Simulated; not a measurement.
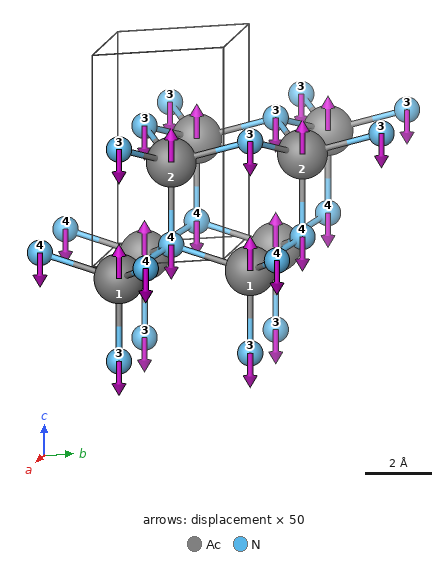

A relaxation of a crystal of AcN (built on the wurtzite type) (coarse preliminary run). The starting structure is drawn; purple arrows show the displacements (the part carried along by the change of the cell is left out), magnified 50 times.

The picture is a ball-and-stick view of the cell of the calculation, repeated 2 × 2 × 1 with one cell outlined, seen slightly off an axis.

Case: volume 25.949 Å^3/atom.

The calculation used DFT PBEsol, scalar-relativistic, plane waves, PAW. Settings: plane-wave cutoff 600 eV; k-point mesh 6 × 6 × 4; occupations gaussian; smearing width 0.05 eV; no spin polarisation; cell relaxed at fixed volume; force threshold 0.04 eV/Å; at most 40 steps.

Q: Describe the change and its energy.

A: After 2 accepted moves (3 points after the start) the energy has fallen by 1.2 meV per atom. Largest force component: 0.064 eV/Å at the start, 0.013 eV/Å at the end. The pressure goes from −4.70 to −4.86 GPa. The SCF was repeated once at an unchanged geometry on a basis and grid sized afresh for the cell, which shifted the energy by less than 0.05 meV per atom at most. The largest moves relative to the cell, 0.022 Å, are those of Ac1, Ac2, N3 and N4. Ac2 goes along +c. Largest moves by element: Ac 0.022 Å, N 0.022 Å. The drawn cell changes at constant volume: a = b 4.265 → 4.293 Å (+0.7 %), c 6.590 → 6.503 Å (−1.3 %). Near-neighbour distances that change, for instance: Ac1–N3 2.571 → 2.581 Å. The space group stays P6_3mc (No. 186). The run took roughly 100 core-seconds on a shared host.
